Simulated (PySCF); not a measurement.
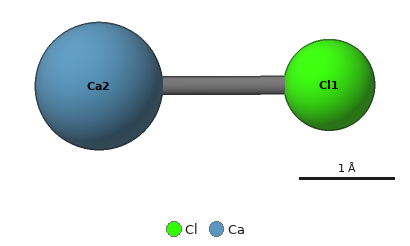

The structure as given in the input (ball-and-stick view, seen on its broad side; atoms are numbered from 1 in the order of the input). Sticks mark near contacts. Bond lengths as drawn: Ca–Cl 2.43 Å.

**Single-point calculation of CaCl**

System: CaCl (calcium monochloride), multiplicity 4, SMILES [Cl][Ca].
Method: TPSS/cc-pVTZ, UKS (PySCF 2.14.0).

The run did not end well. The geometry is that of the parent species in another charge or spin state. The geometry comes from this level: PBE0-D4/def2-TZVP.

## Output
```
WARN: HOMO -0.0704820657142217 >= LUMO -0.367589419970155

WARN: HOMO -0.01972090883212 >= LUMO -0.370031033252621

WARN: HOMO -0.0553902408111577 >= LUMO -0.364380624301639

WARN: HOMO -0.0835166369538731 >= LUMO -0.373053665274077

WARN: HOMO -0.0726526432352595 >= LUMO -0.360590066083247

WARN: HOMO -0.059195532891545 >= LUMO -0.353983835992554

WARN: HOMO -0.0729439558389373 >= LUMO -0.362521673063035

WARN: HOMO -0.0751163382547233 >= LUMO -0.362060602960712

WARN: HOMO -0.0736747214504678 >= LUMO -0.360998273167077

WARN: HOMO -0.0738185196734067 >= LUMO -0.361378317929437

WARN: HOMO -0.0651545803717332 >= LUMO -0.356788516708036

WARN: HOMO -0.050588326936411 >= LUMO -0.348746647472592

WARN: HOMO -0.0543380995157868 >= LUMO -0.350168076981335

WARN: HOMO -0.0733183859477586 >= LUMO -0.360595609659879

WARN: HOMO -0.0539712362773348 >= LUMO -0.351870404870398

WARN: HOMO -0.0766741904367017 >= LUMO -0.361964640932801

WARN: HOMO -0.0766450988839722 >= LUMO -0.36205994034245

WARN: HOMO -0.0759526703536748 >= LUMO -0.361746363134982

WARN: HOMO -0.0752433762602349 >= LUMO -0.361536883497954

WARN: HOMO -0.0848832381442208 >= LUMO -0.365229080859423

WARN: HOMO -0.051764398428328 >= LUMO -0.349945682653789

WARN: HOMO -0.0511135908472857 >= LUMO -0.348097545827259

WARN: HOMO -0.056980636047113 >= LUMO -0.351650724541482

WARN: HOMO -0.0599505519558504 >= LUMO -0.35396543865372

WARN: HOMO -0.0637684768334037 >= LUMO -0.356022837011273

WARN: HOMO -0.0618348337222679 >= LUMO -0.353053152683011

WARN: HOMO -0.0666061456738251 >= LUMO -0.355788946111707

WARN: HOMO -0.0725271388038791 >= LUMO -0.359082050234339

WARN: HOMO -0.0556390236769178 >= LUMO -0.351312460525842

WARN: HOMO -0.0531958896243819 >= LUMO -0.348783756929032

WARN: HOMO -0.0595566127995849 >= LUMO -0.353673603748527

WARN: HOMO -0.0618678759520513 >= LUMO -0.355567894464033

WARN: HOMO -0.0633260317815047 >= LUMO -0.356142728082538

WARN: HOMO -0.0673853834964697 >= LUMO -0.357805707244216

WARN: HOMO -0.0535285407320473 >= LUMO -0.351102965814253

WARN: HOMO -0.0567897004101919 >= LUMO -0.354203088757181

WARN: HOMO -0.0624388706753513 >= LUMO -0.357551397598446

WARN: HOMO -0.0665768796863375 >= LUMO -0.359129133373807

WARN: HOMO -0.0625359515128069 >= LUMO -0.356809553431641

WARN: HOMO -0.0490398263620891 >= LUMO -0.346747935378239

WARN: HOMO -0.0486586372299749 >= LUMO -0.345827597210667

WARN: HOMO -0.0505906184180369 >= LUMO -0.344867637224759

WARN: HOMO -0.0597565976134919 >= LUMO -0.355428035873353

WARN: HOMO -0.0576581042947074 >= LUMO -0.35472384332039

WARN: HOMO -0.0569764124344281 >= LUMO -0.353862792771679

WARN: HOMO -0.0586360566772998 >= LUMO -0.354843337960336

WARN: HOMO -0.0607284133301933 >= LUMO -0.355472172827767

WARN: HOMO -0.0619591323228521 >= LUMO -0.356568242493327

WARN: HOMO -0.0622471623998022 >= LUMO -0.35659277348875

WARN: HOMO -0.0631222930974742 >= LUMO -0.357048109273717

SCF not converged.
SCF energy = -1137.68284003102 after 50 cycles  <S^2> = 3.7537835  2S+1 = 4.0018913

WARN: HOMO -0.0647575223104461 >= LUMO -0.357803580955428
```

This output came from the following input.

## Input file (calc.py)
```python
from pyscf import gto, dft

molecule = gto.Mole()
molecule.atom = [
    ('Cl', (-0.000000, 0.000000, -0.032760)),
    ('Ca', (0.000000, -0.000000, 2.397140)),
]
molecule.verbose = 3
molecule.spin = 3
molecule.max_memory = 1860
molecule.basis = 'cc-pvtz'
molecule.charge = 0
molecule.build()

ks = dft.UKS(molecule, xc='tpss')
ks.grids.level = 5
ks.conv_tol = 1e-10
ks.kernel()
if not ks.converged:
    ks = ks.newton().run(ks.mo_coeff, ks.mo_occ)

e_tot = ks.e_tot
print('E = %.10f Eh' % e_tot)
```

Launch command:
```bash
OMP_NUM_THREADS=1 python calc.py
```

## What the run reported

```csv
quantity,value
outcome,stopped at the time limit
basis functions,77
hardware,"1 thread of Intel Xeon @ 2.50GHz (Skylake/Cascade Lake), 32 GiB of memory available, shared host"
wall time,2.5 min
peak memory,0.56 GiB
```

## Diagnosis

The run was cut off by its time limit, so the output is incomplete.
